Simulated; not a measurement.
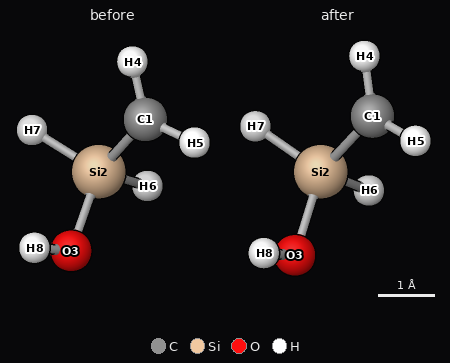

The structure of CH5OSi (multiplicity 2) (coarse preliminary run) before (left) and after (right) a relaxation, at one scale.

The picture is a ball-and-stick view, seen from a free direction.

The start comes from a force field.

Method: UKS PBE-D4/def2-SVP.

The input:
```yaml
crystal:
  periodic: [false, false, false]
  atoms:
    - {symbol: C, position_ang: [-0.832600, 0.490900, -0.744400]}
    - {symbol: Si, position_ang: [0.608400, 0.030500, 0.115300]}
    - {symbol: O, position_ang: [0.204800, -0.738800, 1.516800]}
    - {symbol: H, position_ang: [-0.930900, 0.285900, -1.801000]}
    - {symbol: H, position_ang: [-1.617300, 1.125900, -0.258300]}
    - {symbol: H, position_ang: [1.450100, 1.229300, 0.412500]}
    - {symbol: H, position_ang: [1.396600, -0.911800, -0.724100]}
    - {symbol: H, position_ang: [-0.187000, -1.568900, 1.427300]}
basis:
  gaussian: {orbitals: def2-SVP}
magnetization: {spin_polarized: true, initial_magnetization: 1}
hamiltonian: {xc: pbe, dispersion: d4}
relax: {f_tol: 0.03, max_steps: 200}
```

> Summarise the run.

Over 5 geometry steps the energy falls by 32.4 kJ/mol. The largest force component goes from 2.6 to 0.023 eV/Å. The atom that moves furthest after the best rigid fit is H4 (0.16 Å). By element the largest moves are H 0.16 Å, O 0.13 Å, C 0.07 Å, Si 0.07 Å. Some distances before and after: C1–Si2 1.740 → 1.857 Å, O3–H8 0.922 → 0.973 Å, Si2–O3 1.649 → 1.688 Å, C1–H4 1.081 → 1.104 Å. Among the angles between lasting bonds that change: O3–Si2–H6 110.1° → 103.7°, O3–Si2–H7 108.3° → 112.3°, H4–C1–H5 117.9° → 114.6°.

Cost: the run behind this (8 atoms in its input) took 7.5 s (wall time) on 2 threads (processor not recorded). The program was a development build.
